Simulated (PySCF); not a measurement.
# NMR shielding calculation of C$_{8}$H$_{14}$

- system: C$_{8}$H$_{14}$
- method: GIAO PBE0/pcSseg-1 NMR shielding, non-relativistic, gas phase (PySCF 2.14.0)

The geometry comes from this level: GFN2-xTB. Figures and captions count atoms from 1; the log counts them from 0 in places.

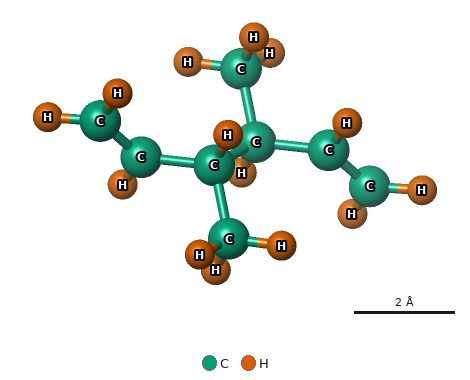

Fig. 1: The input geometry (ball-and-stick view, seen at a tilt). Bond lengths as drawn: C–C 1.32 to 1.54 Å and C–H 1.08 to 1.10 Å.

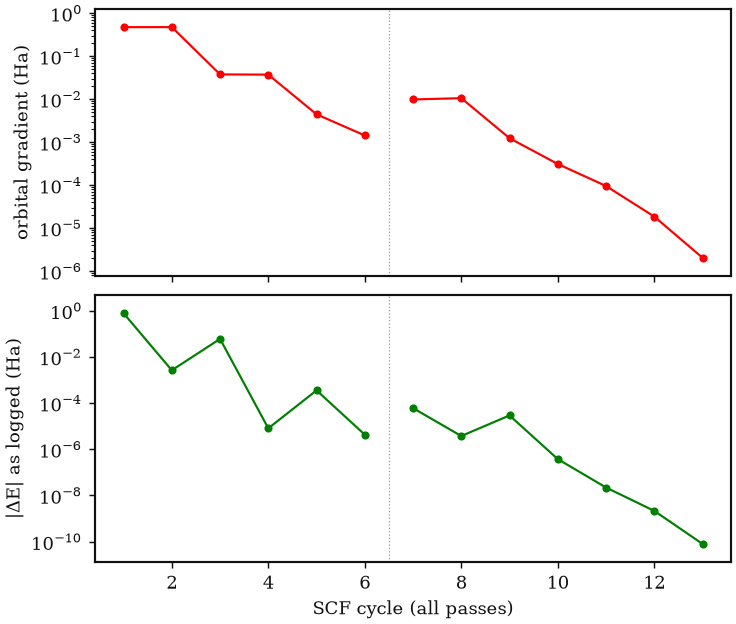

Fig. 2: Convergence of the self-consistent field: orbital gradient and size of the energy change against the SCF cycle. The dotted line marks the change from a coarse to the final integration grid. The first 6 cycles use a coarse grid, the final grid takes over at cycle 7, and the field converges after 13 cycles in all.

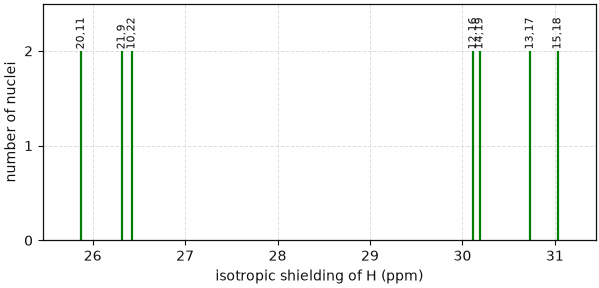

Fig. 3: Isotropic shieldings of the hydrogen nuclei in this fixed geometry, labelled by atom number; shielding grows to the right, so chemical shift grows to the left. The least shielded is H20 (25.9 ppm), the most shielded H18 (31.0 ppm).

These pictures come from the run below.

The input:
```
{"job": {"xc": "PBE0", "basis": "pcSseg-1", "kind": "nmr", "pop": false}, "charge": 0, "multiplicity": 1}
C      2.875279    -0.778247    -0.371116
C      1.877476     0.031899    -0.072593
C      0.612655     0.157315    -0.865626
C      0.517608     1.574044    -1.438060
C     -0.613581    -0.155909     0.018657
C     -0.518771    -1.572875     0.590471
C     -1.878480    -0.029743    -0.774114
C     -2.875798     0.780877    -0.475181
H      2.836307    -1.433688    -1.226151
H      3.773816    -0.824838     0.221065
H      1.942560     0.682617     0.790649
H      0.636458    -0.558391    -1.694225
H      1.382251     1.785020    -2.063714
H     -0.383778     1.683758    -2.036242
H      0.486965     2.306870    -0.634405
H     -0.636970     0.559648     0.847389
H     -1.383098    -1.783796     1.216491
H     -0.488990    -2.305295    -0.213562
H      0.382795    -1.683268     1.188230
H     -1.944234    -0.680517    -1.637256
H     -2.836272     1.436202     0.379916
H     -3.774608     0.827702    -1.066903
```

The first line tells a small driver script what to run in PySCF; the rest is the geometry in Å.

Launch command:
```bash
OMP_NUM_THREADS=1 python <driver script> task.json out
```

Output:
```
coarse grid: 17368 points
cycle   1  E = -312.6906387808  dE =  7.727e-01  |g| = 4.714e-01  |ddm| = 4.002e+00
cycle   2  E = -312.6932517522  dE = -2.613e-03  |g| = 4.730e-01  |ddm| = 8.476e-01
cycle   3  E = -312.7528590843  dE = -5.961e-02  |g| = 3.755e-02  |ddm| = 4.463e-01
cycle   4  E = -312.7528670668  dE = -7.983e-06  |g| = 3.711e-02  |ddm| = 7.219e-02
cycle   5  E = -312.7532197622  dE = -3.527e-04  |g| = 4.424e-03  |ddm| = 3.345e-02
cycle   6  E = -312.7532240105  dE = -4.248e-06  |g| = 1.428e-03  |ddm| = 4.359e-03
final grid: 164872 points
cycle   7  E = -312.8044175759  dE = -5.991e-05  |g| = 9.818e-03  |ddm| = 4.235e-02
cycle   8  E = -312.8044138583  dE =  3.718e-06  |g| = 1.052e-02  |ddm| = 1.852e-02
cycle   9  E = -312.8044428175  dE = -2.896e-05  |g| = 1.232e-03  |ddm| = 1.043e-02
cycle  10  E = -312.8044431891  dE = -3.717e-07  |g| = 3.095e-04  |ddm| = 1.398e-03
cycle  11  E = -312.8044432110  dE = -2.185e-08  |g| = 9.525e-05  |ddm| = 2.562e-04
cycle  12  E = -312.8044432131  dE = -2.129e-09  |g| = 1.853e-05  |ddm| = 8.804e-05
cycle  13  E = -312.8044432132  dE = -7.924e-11  |g| = 2.043e-06  |ddm| = 1.800e-05
converged SCF energy = -312.8044432132

GIAO shielding tensors (ppm)
atom      isotropic    diamagn.    paramagn.     s11        s22        s33       span
  0 C       65.645     253.609    -187.964    -46.849     85.960    157.826    204.675
  1 C       32.814     256.960    -224.145    -90.172     42.688    145.926    236.098
  2 C      136.771     248.309    -111.538    124.041    137.783    148.490     24.449
  3 C      163.241     247.673     -84.431    150.535    157.948    181.241     30.705
  4 C      136.768     247.154    -110.386    124.030    137.781    148.495     24.465
  5 C      163.257     248.496     -85.239    150.559    157.944    181.268     30.709
  6 C       32.818     257.438    -224.620    -90.175     42.686    145.942    236.116
  7 C       65.641     253.903    -188.262    -46.855     85.955    157.824    204.679
  8 H       26.314      32.026      -5.712     22.499     25.563     30.880      8.382
  9 H       26.421      29.249      -2.829     23.188     25.305     30.769      7.581
 10 H       25.873      33.345      -7.472     22.795     25.620     29.203      6.408
 11 H       30.117      35.662      -5.545     28.351     28.915     33.086      4.735
 12 H       30.730      29.850       0.881     26.325     28.455     37.411     11.087
 13 H       30.185      31.118      -0.932     25.024     30.090     35.441     10.418
 14 H       31.029      31.431      -0.402     27.711     28.952     36.424      8.713
 15 H       30.118      35.481      -5.363     28.354     28.913     33.086      4.732
 16 H       30.732      30.894      -0.163     26.326     28.455     37.414     11.088
 17 H       31.029      32.198      -1.169     27.711     28.951     36.426      8.715
 18 H       30.185      31.962      -1.777     25.023     30.091     35.442     10.418
 19 H       25.873      32.903      -7.030     22.795     25.622     29.202      6.407
 20 H       26.314      32.509      -6.195     22.498     25.563     30.880      8.382
 21 H       26.421      28.583      -2.162     23.188     25.305     30.770      7.582
```

Results in brief:

```json
{"quantity": "outcome", "value": "converged"}
{"quantity": "total energy", "value": "−312.804443 hartree"}
{"quantity": "HOMO", "value": "−7.18 eV"}
{"quantity": "LUMO", "value": "0.28 eV"}
{"quantity": "dipole moment", "value": "0.00 D"}
{"quantity": "isotropic shielding, C", "value": "32.8 to 163.3 ppm"}
{"quantity": "isotropic shielding, H", "value": "25.9 to 31.0 ppm"}
{"quantity": "hardware", "value": "1 CPU thread, shared host"}
{"quantity": "wall time", "value": "28 s"}
{"quantity": "peak memory", "value": "1.1 GiB"}
```

Hardware used: one thread of Arm Neoverse V2. The machine was shared with other jobs.
